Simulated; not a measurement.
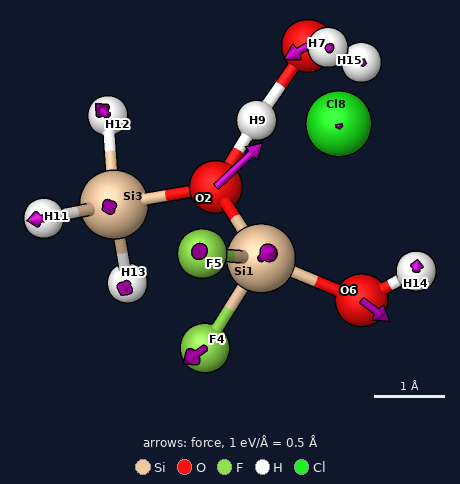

Starting geometry of Si2H7O3ClF2 with the computed forces as purple arrows. A ball-and-stick model, seen at a tilt.

The reaction that was planned forms Si1–Cl8, H7–O10, O2–H9 and breaks Si1–O2, H7–Cl8, H9–O10 (atoms numbered from 1 in input order).

All numbers below come from RKS PBE0-D4/def2-SVP. Settings: held fixed: the distance between atoms 1 (Si) and 8 (Cl), the distance between atoms 7 (H) and 10 (O), the distance between atoms 2 (O) and 9 (H), the distance between atoms 1 (Si) and 2 (O), the distance between atoms 7 (H) and 8 (Cl), the distance between atoms 9 (H) and 10 (O), counting from 1; force threshold 0.04 eV/Å; at most 150 steps.

Q: What follows when this structure is relaxed?

A: It isn't relaxed: the largest force vector, on an O atom, is 1.91 eV/Å. The final displacements have little in common with the starting forces (cosine between the two patterns 0.07). Over 12 geometry steps the energy falls by 0.291 eV. The largest force component left free by the constraints goes from 1 to 0.022 eV/Å. The forces were under the threshold at step 9 (counted from 0), but the run went on from there. The largest move after the best rigid fit is that of the Cl atom, 0.68 Å. Largest moves by element: Cl 0.68 Å, H 0.64 Å, F 0.47 Å, O 0.43 Å, Si 0.21 Å. Among the contacts that change: F–Si 2.843 → 2.492 Å, O–Si 1.682 → 1.752 Å, F–Si 1.622 → 1.667 Å, H–Si 1.462 → 1.493 Å. Among the angles between lasting bonds that change: Si–O–H 120.3° → 111.2°, F–Si–O 132.2° → 124.8°, Si–O–H 117.4° → 123.7°. Among other motions, groups turn about O–Si by about 25°. The run took about 23 s of wall time on a shared GPU.

Hardware used: one NVIDIA H100 GPU, with 4 threads of AMD EPYC 7R13. The host and GPU were shared, and the program was a development build.
